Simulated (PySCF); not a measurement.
C5H7NSSi

```json
{"atom": "N", "x (Å)": "3.6633", "y (Å)": "1.1005", "z (Å)": "-0.0960"}
{"atom": "C", "x (Å)": "2.7467", "y (Å)": "0.6346", "z (Å)": "0.4091"}
{"atom": "Si", "x (Å)": "1.2179", "y (Å)": "-0.1026", "z (Å)": "1.2016"}
{"atom": "C", "x (Å)": "0.5135", "y (Å)": "-1.3598", "z (Å)": "0.0028"}
{"atom": "C", "x (Å)": "-0.6520", "y (Å)": "-1.2398", "z (Å)": "-0.6263"}
{"atom": "C", "x (Å)": "-1.5942", "y (Å)": "-0.0767", "z (Å)": "-0.5499"}
{"atom": "C", "x (Å)": "-0.9493", "y (Å)": "1.2738", "z (Å)": "-0.2816"}
{"atom": "S", "x (Å)": "-0.2717", "y (Å)": "1.4271", "z (Å)": "1.4119"}
{"atom": "H", "x (Å)": "1.5453", "y (Å)": "-0.5869", "z (Å)": "2.5325"}
{"atom": "H", "x (Å)": "1.0865", "y (Å)": "-2.2638", "z (Å)": "-0.1566"}
{"atom": "H", "x (Å)": "-1.0019", "y (Å)": "-2.0490", "z (Å)": "-1.2580"}
{"atom": "H", "x (Å)": "-2.1391", "y (Å)": "-0.0087", "z (Å)": "-1.4961"}
{"atom": "H", "x (Å)": "-2.3347", "y (Å)": "-0.2803", "z (Å)": "0.2323"}
{"atom": "H", "x (Å)": "-1.6918", "y (Å)": "2.0669", "z (Å)": "-0.3597"}
{"atom": "H", "x (Å)": "-0.1430", "y (Å)": "1.4728", "z (Å)": "-0.9879"}
```

Geometry: GFN2-xTB.

Method: PBE0/def2-SVPD, SCF density, gas phase (PySCF 2.14.0).

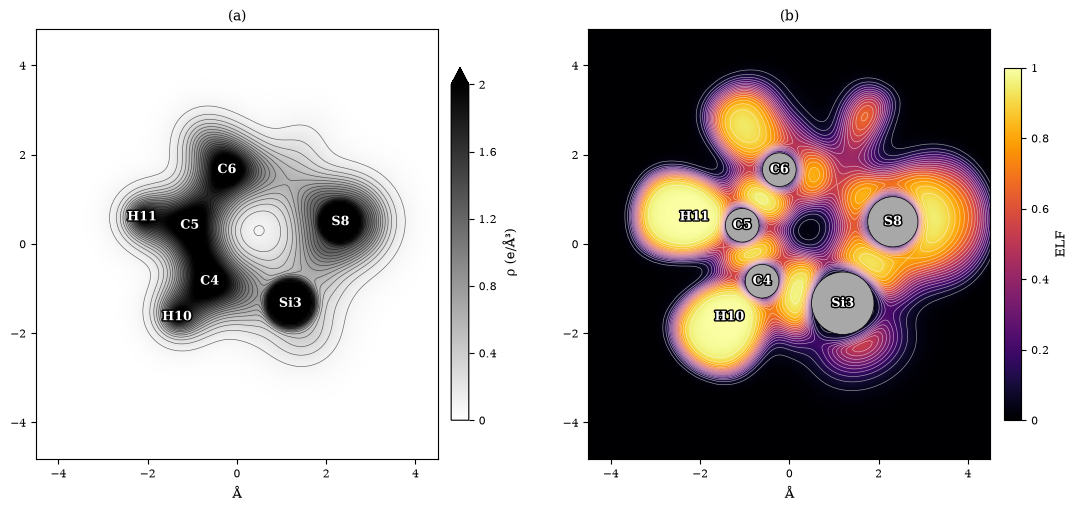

Figure 1. (a) electron density; (b) ELF on the plane of atoms Si3, C4 and C5. Grey discs cover the atomic cores in the ELF map.

> Read the bonding off the picture.

The plane passes through Si, C, S and H nuclei.
C–C (1.33 Å): the density is about 2.3 e/Å³ at the midpoint; the ELF peaks at about 0.95 between the atoms: a short, multiple covalent bond.
C–Si (1.87 Å): the density is about 0.96 e/Å³ at the midpoint; the ELF peaks at about 0.95 between the atoms (a covalent bond).
Si–S (2.15 Å): the density is about 0.82 e/Å³ at the midpoint; the ELF peaks at about 0.90 between the atoms, as expected for localised, covalent bonding.
C–H (1.08 Å): the density is about 2 e/Å³ at the midpoint; the ELF climbs to about 1 towards the hydrogen, as it does in any bond to H; an ordinary covalent bond to hydrogen.
C–C (1.50 Å): ρ is about 1.7 e/Å³ halfway; the ELF peaks at about 0.95 between the atoms: a covalent bond.
The ELF also peaks beside S8, away from the bonds: lone-pair regions.

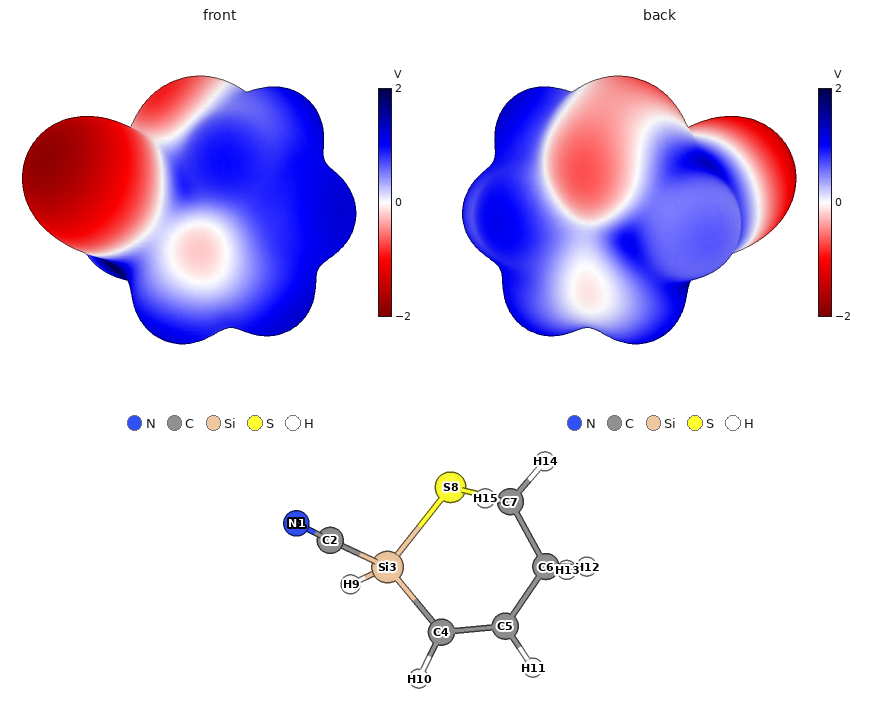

Figure 2. The molecular electrostatic potential painted on the density surface at 0.002 e/bohr³, seen from the front and from behind; the colour scale runs from red (negative) to blue (positive). The bare structure is drawn below in the same view.

> Which sites attract a positive test charge, and which a negative one?

A positive charge is drawn to the negative regions and a negative charge to the positive ones. The most negative region (about −1.8 V) lies over N1, the most positive (about +1.7 V) over Si3. N1 is a likely acceptor of a hydrogen bond.

> What dipole moment does the calculation give?

Its dipole moment is 4.74 D.

The TDDFT PBE0/def2-SVPD run behind this (15 atoms in its input) took 1.7 min (wall time) on one thread of Arm Neoverse N1, with a peak memory of 0.91 GiB. The host was shared with other jobs.
